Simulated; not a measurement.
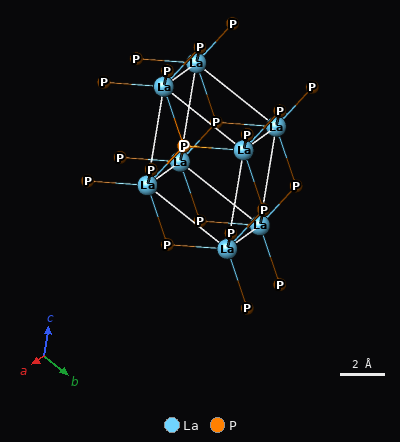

The structure (ball-and-stick view of the reduced cell, seen slightly off an axis; neighbours outside the cell are drawn fainter). An atom can appear more than once, as a periodic image. Near neighbours in the periodic cell (some may lie outside the picture): La has 4 P at 2.88 Å; P has 4 La at 2.88 Å.

Run report: LaP, band-structure calculation

- system: LaP (I-4m2, 2 atoms in the cell)
- method: DFT, PBE, plane waves, PAW, no spin polarisation

The structure was built on a prototype by a generator. The geometry comes from this level: r2SCAN (a point of a series of strains). It belongs to a series of runs on one base structure; here: uniaxial_x strain +1.0%.

Input:
```yaml
crystal:
  lattice:
    - [0.0, 3.3164089844, 3.3164089844]
    - [3.3495730742, 0.0, 3.3164089844]
    - [3.3495730742, 3.3164089844, 0.0]
  atoms:
    - { symbol: La, position: [0.0, 0.0, 0.0] }
    - { symbol: P, position: [0.25, 0.25, 0.25] }
kpoints:
  mp_grid: { grid: [6, 6, 6] }
  band_path:
    path:
      - [0.0, 0.0, 0.0]
      - [-0.5, -0.5, 0.0]
      - [-0.375, -0.375, 0.25]
      - [-0.375, 0.0, 0.375]
      - [0.0, 0.0, 0.5]
      - [-0.5, -0.25, 0.25]
      - [0.239583, -0.5, -0.260417]
      - [-0.010417, 0.385417, -0.395833]
    npoints: 1
hamiltonian:
  xc: pbe
scf:
  occupations: { method: fermi_dirac, width: 0.02 }
  n_extra_bands: 4
output:
  forces: true
  stress: true
  eigenvalues: true
  write_density: true
  write_potential: true
  elf: true
  volumetric_format: npy
```

Hardware: 4 threads of Arm Neoverse V1, 24 GiB of memory available, shared host.

Run as:
```bash
dft run input.yaml --threads 4 --pin off --max-ram 4608MiB --backend cpu --events-out ev --progress --plain --runs-dir out
```

What the program printed:
```
scf.n_extra_bands = 4 over 8 filled bands (N_el = 16.0): the run solves 12 bands
Engine: dft, aarch64-unknown-linux-gnu
Pseudopotentials: kind: paw
Pseudopotential: La, paw, valence charge 11, recommended cutoff 420 eV (normal), La.paw
Pseudopotential: P, paw, valence charge 5, recommended cutoff 420 eV (normal), P.paw
Functional definition: PBE
  parameter kappa = 0.804
  parameter beta = 0.06672455060314922
  exchange = pbe_x(kappa = kappa, mu = beta*pi^2/3)
  correlation = pbe_c(beta = beta)
Crystal: 2 atoms, lattice volume = 73.681 Å³
Basis set: ecut = 420 eV, 1443 PW (Γ), exchange–correlation on 64×64×64 points (8 copies of the dense FFT grid, shifted against one another)
Bands: 12, of which v1, the nominal top of the filled ones, is band 8 counted from 1 (7 counted from 0)
Symmetry: 8 space group operations
Space group: I-4m2 (ITA 119), of the structure as read, at distance tolerance 4.2e-5 Å
k-points: 30 of 216 (time reversal used)
Non-local potential: La, projectors of the file, l = 0: 3, l = 1: 2, l = 2: 2, l = 3: 3
Non-local potential: P, projectors of the file, l = 0: 2, l = 1: 2, l = 2: 2
PAW form: soft (Blöchl's): semilocal exchange-correlation on the pseudo side does not see the compensation charge
PAW one-centre angular grid: La, 590 points (default); XC on 64 Gauss nodes
PAW one-centre angular grid: P, 110 points (default); XC on 64 Gauss nodes
Initial density: superposition of atomic densities (neutral atoms: chi_scale 0, normalization atom), corrected by the library's trained network
Initial wavefunctions: pseudopotential atomic-orbital guess
Functional: x = pbe(κ = 0.804, μ = 0.2195149727645171), c = pbe(β = 0.06672455060314922)
SCF iter   1: F=—  HF=-7008.038274 eV  |F-HF|=—  |Δ(HF+E_count)|=         —  Δρ=2.20e-3  dr2=4.53e-3  ethr=1.77e-3  ⟨swp⟩=5.3  Hψ=1963  notcnv=0
preconditioner: auto → none  [insulator: Δε(μ)=1.535 eV  Ē_g=10.696 eV  σ=0.020 eV  W_gap=1.00  n_scr=14 (ndim 8)  ℏωp=16.2 eV  f_vac=0.000  D(μ)=0.00/eV (n_scr^D=0)  ε∞_Penn≈3.3]
SCF iter   2: F=—  HF=-7008.037617 eV  |F-HF|=—  |Δ(HF+E_count)|=   6.58e-4  Δρ=1.05e-3  dr2=1.26e-3  ethr=2.83e-5  ⟨swp⟩=3.4  Hψ=1149  notcnv=0
SCF iter   3: F=—  HF=-7008.037602 eV  |F-HF|=—  |Δ(HF+E_count)|=   1.45e-5  Δρ=5.38e-4  dr2=1.69e-4  ethr=7.86e-6  ⟨swp⟩=2.0  Hψ=607  notcnv=0
SCF iter   4: F=—  HF=-7008.037924 eV  |F-HF|=—  |Δ(HF+E_count)|=   3.22e-4  Δρ=1.18e-4  dr2=9.78e-6  ethr=1.05e-6  ⟨swp⟩=2.8  Hψ=615  notcnv=0
SCF iter   5: F=—  HF=-7008.037958 eV  |F-HF|=—  |Δ(HF+E_count)|=   3.42e-5  Δρ=2.20e-5  dr2=3.77e-7  ethr=6.11e-8  ⟨swp⟩=2.9  Hψ=599  notcnv=0
SCF iter   6: F=-7008.037959 eV  HF=-7008.037959 eV  |F-HF|=2.01e-8  |Δ(HF+E_count)|=   5.78e-7  Δρ=6.40e-6  dr2=1.49e-8  ethr=6.25e-10  ⟨swp⟩=12.4  Hψ=2910  notcnv=0
SCF 1 converged in 6 iterations: F = -7008.037959 eV  dr2 = 1.49e-8
  greatest PAW one-centre occupation: 0.972 electrons in one spin orbital (limit 2), on the La atom at site 0 (counted from 0), in its partial waves of l = 0
```

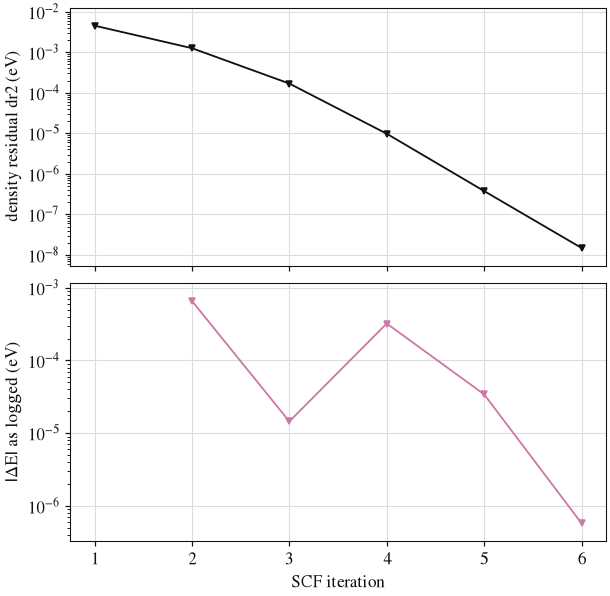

Convergence of the self-consistent field: density residual dr2 and size of the energy change against the SCF iteration. The residual falls at every step.

```
NSCF: frozen V_eff on 8 k-points
SCF converged after 6 iterations
Free energy (F): -7008.037959 eV
Harris-Foulkes:  -7008.037959 eV  (|F-HF|=2.01e-8)
Internal energy: -7008.037959 eV  (E = F + TS)
E sigma→0 (E₀):  -7008.037959 eV
Fermi energy:    6.301583 eV
--- Per-component energies (eV) ---
  E_band       = -90.137673
  E_kinetic    = 260.329317
  E_local      = -583.298578  (includes V_loc(G=0)·N_el)
  E_nonlocal   = 130.009614
  E_hartree    = 190.732682
  E_xc         = -200.065378
  E_vxc        = -207.134827  (∫ρ·V_xc dr)
  E_paw        = -5986.092989  (= ΣΔE_a)
  E_vpaw       = -71.509537  (= ΣTr[D̂ρ^β])
  E_aug_tail   = 0.000003  (compensation charges beyond the density's cutoff)
  E_ewald      = -819.652629
  E_smearing   = -0.000000  (= −TS)
  E_closure    = 0.000000  (closes the sum)
  Σ components = -7008.037959   (vs F -7008.037959, Δ=0.00e0)
--- Forces (eV/Å), atoms counted from 1 ---
  atom   1  La     0.00000000     0.00000000    -0.00000000
  atom   2  P      0.00000000     0.00000000    -0.00000000
  max |Σ_I F_I| component: 5.64e-17 eV/Å
--- Stress (GPa, compression-positive) ---
       -0.661127       0.000000       0.000000
        0.000000      -0.601572       0.000000
        0.000000       0.000000      -0.601572
  P = ⅓ Tr σ = -0.6214 GPa (-6.214 kbar)
--- Band table (eV; the first three rows and the last of 30) ---
  k-point 0: bands = ["-26.3533", "-10.0058", "-10.0058", "-10.0050", "-2.8334", "4.3185", "4.3313", "4.3313", "7.2588", "8.2728", "8.2805", "8.2805"]
  k-point 1: bands = ["-26.3498", "-10.0817", "-10.0144", "-10.0143", "-2.6852", "4.1801", "4.4310", "4.4424", "7.6467", "8.1533", "8.1788", "8.2571"]
  k-point 2: bands = ["-26.3430", "-10.2264", "-10.0326", "-10.0311", "-2.4144", "4.2317", "4.6209", "4.6417", "7.9250", "8.0901", "8.1044", "8.2144"]
  k-point 29: bands = ["-26.3348", "-10.2784", "-10.1271", "-10.0917", "-2.1012", "4.0561", "4.9766", "5.5022", "7.0937", "8.0418", "8.1794", "8.2723"]
```

File bands.tsv:
```
# k_distance	band_0	band_1	band_2	band_3	band_4	band_5	band_6	band_7	band_8	band_9	band_10	band_11
# fermi_ev = 6.301583
# lock_threshold_ev = 1e-6
# [0, 0, 0] at k_distance = 0.000000
# [-0.5, -0.5, 0] at k_distance = 0.947287
# [-0.375, -0.375, 0.25] at k_distance = 1.280550
# [-0.375, 0, 0.375] at k_distance = 1.856820
# [0, 0, 0.5] at k_distance = 2.435960
# [-0.5, -0.25, 0.25] at k_distance = 3.105793
# [0.239583, -0.5, -0.260417] at k_distance = 4.861540
# [-0.010417, 0.385417, -0.395833] at k_distance = 6.553317
# levels_relative_to = fermi_ev
# free_energy_ev = -7008.037959
# largest_residual_norms_ev = 1.752e-3 3.135e-4 3.379e-4 4.511e-4 8.534e-4 1.243e-3 8.885e-4 8.059e-4 1.625e-3 2.459e-3 2.401e-3 1.894e-3
0.000000	-32.654840	-16.307372	-16.307372	-16.306566	-9.134990	-1.983078	-1.970319	-1.970319	0.957229	1.971262	1.978915	1.978916
0.947287	-32.636388	-16.608702	-16.397907	-16.392191	-8.410453	-2.633068	-0.801072	-0.783587	0.862369	1.744560	1.897119	1.993300
1.280550	-32.636844	-16.575988	-16.437471	-16.378034	-8.417583	-2.236348	-1.143849	-1.047572	0.764569	1.827049	1.831623	1.980009
1.856820	-32.636844	-16.575988	-16.437471	-16.378034	-8.417583	-2.236348	-1.143849	-1.047572	0.764569	1.827049	1.831623	1.980009
2.435960	-32.641117	-16.597049	-16.343231	-16.341001	-8.595341	-1.858749	-1.604948	-1.577682	1.633328	1.812393	1.832943	1.837939
3.105793	-32.636380	-16.567430	-16.441981	-16.393670	-8.400212	-1.878521	-1.742481	-0.798951	0.770125	1.738572	1.875540	1.962545
4.861540	-32.636667	-16.566041	-16.437807	-16.396460	-8.395473	-1.906206	-1.704188	-0.770155	0.745929	1.714885	1.875867	1.961572
6.553317	-32.637044	-16.581876	-16.430300	-16.379123	-8.405932	-2.322502	-1.064424	-0.975094	0.745800	1.795383	1.854505	1.982694
```

File rho_z.tsv:
```
# z_ang	rho[e/angstrom^3]
# format = dft-planar-average/11
# lattice	0.000000000	3.316408984	3.316408984
# lattice	3.349573074	0.000000000	3.316408984
# lattice	3.349573074	3.316408984	0.000000000
# sites	2
# site	57	0.000000000	0.000000000	0.000000000
# site	15	1.674786537	1.658204492	1.658204492
0.000000	3.856327e-1
0.147301	4.006147e-1
0.294601	4.106905e-1
0.441902	4.123753e-1
0.589202	4.008863e-1
0.736503	3.739751e-1
0.883804	3.351232e-1
1.031104	2.923111e-1
1.178405	2.534790e-1
1.325705	2.230479e-1
1.473006	2.012496e-1
1.620307	1.850613e-1
1.767607	1.700825e-1
1.914908	1.531057e-1
2.062209	1.337430e-1
2.209509	1.138093e-1
2.356810	9.550761e-2
2.504110	8.019532e-2
2.651411	6.830219e-2
2.798712	5.990644e-2
2.946012	5.529657e-2
3.093313	5.530545e-2
3.240613	6.152495e-2
3.387914	7.622917e-2
3.535215	1.015834e-1
3.682515	1.380676e-1
3.829816	1.830052e-1
3.977116	2.307921e-1
4.124417	2.753505e-1
4.271718	3.129473e-1
4.419018	3.429791e-1
4.566319	3.666924e-1
```

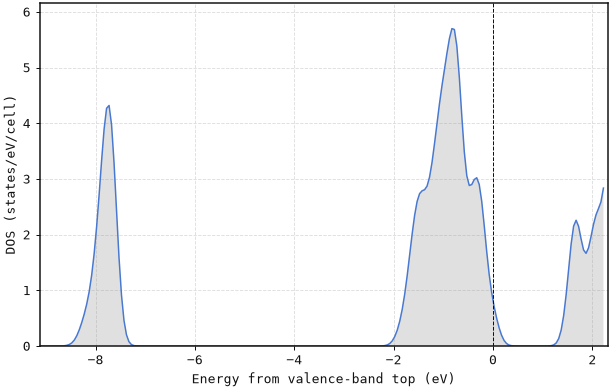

Density of states (the curve is built from the levels of the k mesh with Gaussians 0.3 eV wide, which also blur the band edges), with energies from the valence-band top. There is a gap of 1.53 eV on the k-point mesh. The curves stop near 1.5 eV above the Fermi level, where the computed bands end. Small ripples come from the finite k-point mesh.

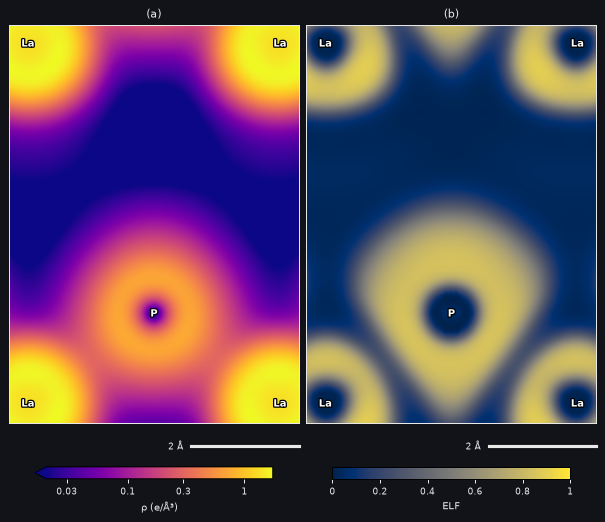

(a) valence charge density (pseudo); (b) electron localisation function on the (010) plane of the conventional cell. La–P (2.88 Å): ρ at the midpoint is about 0.3 e/Å³; the ELF peaks at about 0.85 in the valence shell of P, 0.9 Å from its nucleus, and drops to about 0.25 between the two atoms. Away from the nuclei the density in this plane falls to 0.009 e/Å³ at its lowest. The strong features right at La lie inside the PAW spheres (semicore, d or f shells) and say nothing about bonding. The fields are those of the smooth PAW valence density.

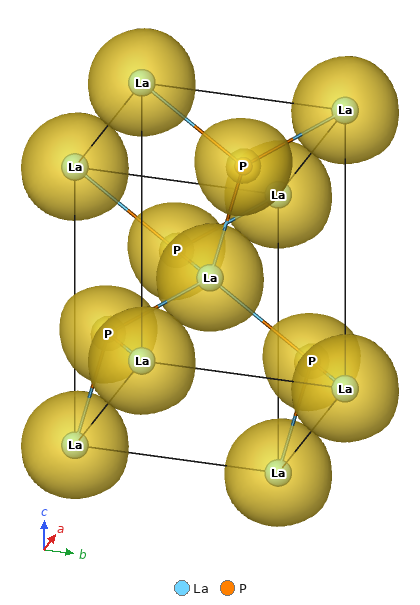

Isosurface of the valence charge density (pseudo) at 0.4 e/Å³ (yellow), seen at an oblique angle. Sticks mark near contacts. The outline is the cell set on symmetry axes. At this value the density breaks into separate islands; it holds about 60 % of the electrons treated as valence (semicore included). It is pinched off along the La–P (2.88 Å) contacts. On the grid the lowest density along these lines, outside the cores, is 0.3 e/Å³ (La–P, 2.88 Å).

Results in brief:

| quantity | value |
| --- | --- |
| outcome | converged |
| space group (tolerance 0.01 Å) | I-4m2 (119) |
| electrons treated | 16 |
| free energy | −7008.0380 eV |
| Fermi energy | 6.302 eV |
| gap on the k-point mesh | 1.53 eV |
| pressure | −0.62 GPa |
| largest force (length of the vector) | under 0.001 eV/Å |
| wall time | 1.3 s (CPU time 4.7 s) |
| peak memory | 0.38 GiB |
